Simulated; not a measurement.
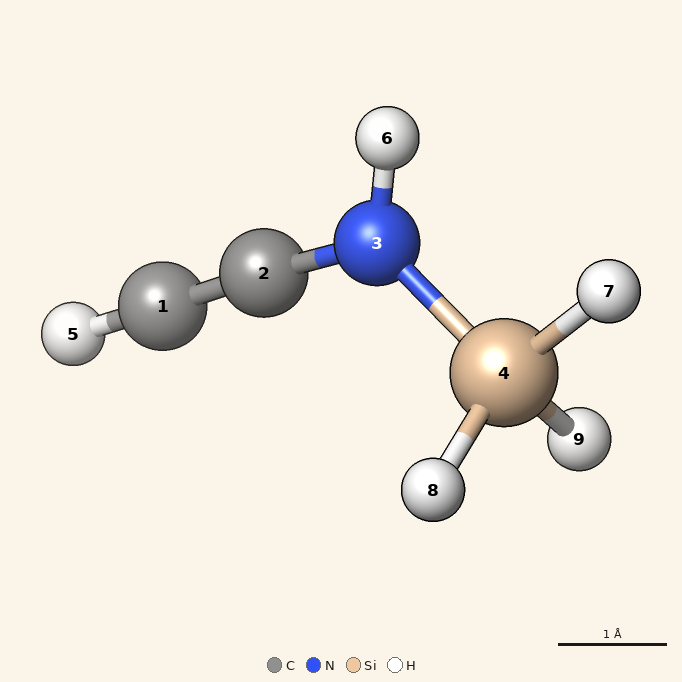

Numbered structure. The geometry was computed by an optimisation with PBE-D4/def2-SVP. No frequency run is at hand to confirm it as a minimum.

### What is the geometry at C1?

C1 has 2 neighbours (C2 at 1.23, H5 at 1.08 Å); the arrangement is linear.

### How are the neighbours of atom 3 arranged?

N3 has 3 neighbours (C2 at 1.35, Si4 at 1.77, H6 at 1.02 Å); the arrangement is trigonal planar.

### How are the neighbours of atom 4 arranged?

Si4 has 4 neighbours (N3 at 1.77, H7 at 1.50, H8 at 1.50, H9 at 1.50 Å); the arrangement is tetrahedral.

### How are the neighbours of atom 2 arranged?

C2 has 2 neighbours (C1 at 1.23, N3 at 1.35 Å); the arrangement is linear.

Timing: the calculation behind this (9 atoms in its input) took 14 s on 2 threads of Arm Neoverse V1. The host was shared, so the time is rough. The program was a development build.
